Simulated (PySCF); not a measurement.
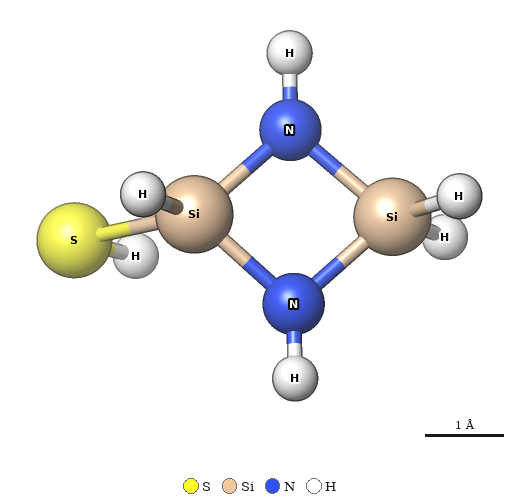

**Figure 1.** The structure (ball-and-stick view, seen at a tilt).

# Run report: Si2N2H6S, NMR shielding calculation

System: Si2N2H6S, SMILES S[SiH]1N[SiH2]N1.
Method: GIAO PBE0/Sadlej pVTZ NMR shielding, non-relativistic, gas phase (PySCF 2.14.0).

The geometry comes from this level: GFN2-xTB. It belongs to a series of runs on one base structure; here: PBE0/Sadlej pVTZ; aux def2-universal-jkfit; conv 1e-08. Figures and captions count atoms from 1; the log counts them from 0 in places.

### The input
```
{"job": {"kind": "nmr", "xc": "PBE0", "basis": "Sadlej pVTZ", "pop": true, "scf": {"aux": "def2-universal-jkfit", "conv": 1e-08}}, "charge": 0, "multiplicity": 1}
S      2.684675     0.724630     0.141001
Si     0.617349     0.643209     0.676777
N     -0.072044    -0.948195     0.712133
Si    -1.309339    -0.650729    -0.478416
N     -0.500158     0.884690    -0.627528
H      2.596688    -0.078389    -0.906334
H      0.473244     1.478348     1.852805
H      0.061855    -1.707895     1.351828
H     -1.178476    -1.490331    -1.662130
H     -2.651419    -0.553546     0.080568
H     -0.716951     1.700878    -1.166668
```

The first line tells a small driver script what to run in PySCF; the rest is the geometry in Å.

Machine: 1 CPU thread, shared host.

Launched with:
```bash
OMP_NUM_THREADS=1 python <driver script> task.json out
```

### Log
```
final grid: 89816 points
cycle   1  E = -1089.8290841201  dE =  6.453e-01  |g| = 6.627e-01  |ddm| = 7.594e+00
cycle   2  E = -1089.7038126027  dE =  1.253e-01  |g| = 9.792e-01  |ddm| = 2.080e+00
cycle   3  E = -1089.9225706930  dE = -2.188e-01  |g| = 9.088e-02  |ddm| = 1.231e+00
cycle   4  E = -1089.9244577933  dE = -1.887e-03  |g| = 3.849e-02  |ddm| = 2.228e-01
cycle   5  E = -1089.9248759787  dE = -4.182e-04  |g| = 3.915e-03  |ddm| = 6.290e-02
cycle   6  E = -1089.9248792581  dE = -3.279e-06  |g| = 1.403e-03  |ddm| = 1.249e-02
cycle   7  E = -1089.9248798629  dE = -6.049e-07  |g| = 3.088e-04  |ddm| = 3.441e-03
cycle   8  E = -1089.9248798934  dE = -3.045e-08  |g| = 5.275e-05  |ddm| = 8.169e-04
cycle   9  E = -1089.9248798939  dE = -5.309e-10  |g| = 3.290e-05  |ddm| = 1.867e-04
converged SCF energy = -1089.9248798939

GIAO shielding tensors (ppm)
atom      isotropic    diamagn.    paramagn.     s11        s22        s33       span
  0 S      637.755    1060.182    -422.427    531.966    585.253    796.047    264.082
  1 Si     359.987     897.149    -537.161    317.619    367.743    394.599     76.981
  2 N      235.392     229.127       6.265    196.272    230.149    279.756     83.484
  3 Si     383.246     900.826    -517.579    362.141    381.852    405.746     43.605
  4 N      235.331     228.753       6.578    196.159    230.115    279.719     83.560
  5 H       31.153      27.600       3.554     24.894     28.738     39.828     14.933
  6 H       25.507      31.013      -5.507     21.656     23.620     31.243      9.587
  7 H       31.336      35.868      -4.532     24.968     26.246     42.792     17.823
  8 H       26.012      33.638      -7.626     22.572     23.467     31.997      9.424
  9 H       25.901      33.081      -7.180     22.650     23.397     31.657      9.007
 10 H       31.330      35.890      -4.560     24.958     26.253     42.781     17.823
```

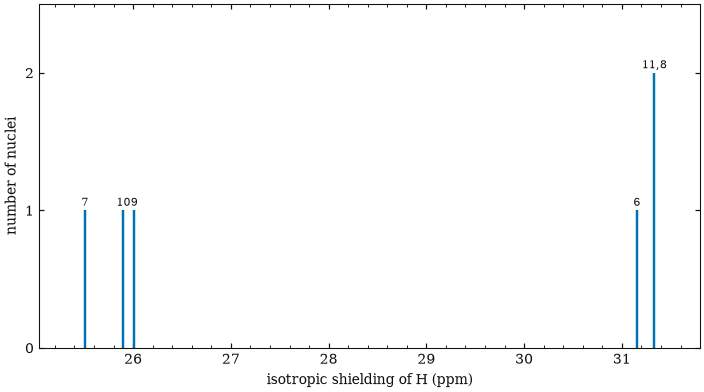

**Figure 2.** Isotropic shieldings of the hydrogen nuclei in this fixed geometry, labelled by atom number; shielding grows to the right, so chemical shift grows to the left. The least shielded is H7 (25.5 ppm), the most shielded H8 (31.3 ppm).

### Results in brief

| quantity | value |
| --- | --- |
| outcome | converged |
| total energy | −1089.924880 hartree |
| HOMO | −7.03 eV |
| LUMO | −0.58 eV |
| dipole moment | 1.66 D |
| isotropic shielding, S | 637.8 ppm |
| isotropic shielding, Si | 360.0 to 383.2 ppm |
| isotropic shielding, N | 235.3 to 235.4 ppm |
| isotropic shielding, H | 25.5 to 31.3 ppm |
| wall time | 19 s |
| peak memory | 0.77 GiB |

### Remarks

Settings chosen away from the usual ones: PBE0/Sadlej pVTZ; aux def2-universal-jkfit; conv 1e-08.

Hardware used: one thread of Arm Neoverse V2. The machine was shared with other jobs.
